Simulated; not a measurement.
```sh
dft run in.yaml --threads 2 --pin off --events-out ev --progress --plain --max-ram 4352MiB
```

```yaml
crystal:
  periodic: [false, false, false]
  atoms:
    - {symbol: O, position_ang: [0.047832, 1.598342, -0.511039]}
    - {symbol: Si, position_ang: [0.109366, 0.218623, 0.350263]}
    - {symbol: S, position_ang: [0.853263, -1.327825, -0.906393]}
    - {symbol: Cl, position_ang: [-1.734066, -0.347472, 1.057724]}
    - {symbol: H, position_ang: [-0.426730, 1.588971, -1.345075]}
    - {symbol: H, position_ang: [0.956855, 0.508490, 1.517573]}
    - {symbol: H, position_ang: [0.254880, -2.307130, -0.208656]}
basis:
  gaussian: {orbitals: def2-TZVPP}
hamiltonian: {xc: {name: BHLYP}, dispersion: d4}
output: {orbitals: {seedname: orbitals}}
```

What structure does this define?

The molecule is ClH₃OSSi. SMILES: `O[Si@H](S)Cl`. It has no ring. Among its groups: Si–H bond, Si–O bond. This geometry has C1 symmetry. Coordination: 1 O bent; 1 Si tetrahedral; 1 S bent.

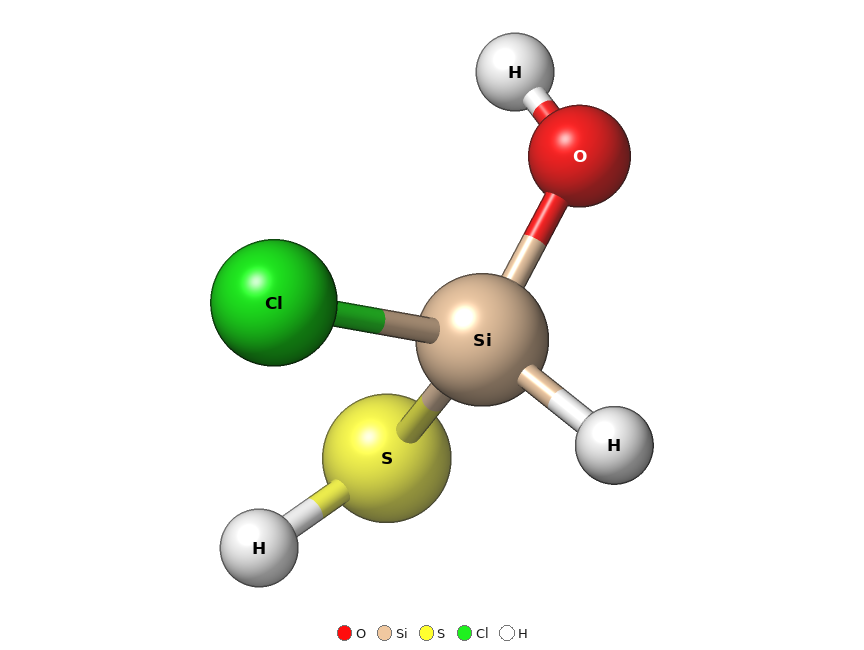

Time and hardware: the BHLYP-D4/def2-TZVPP single point behind this (7 atoms in its input) took 4.2 s of wall time on 2 threads of Arm Neoverse V1. The host was shared with other jobs. The program was a development build.
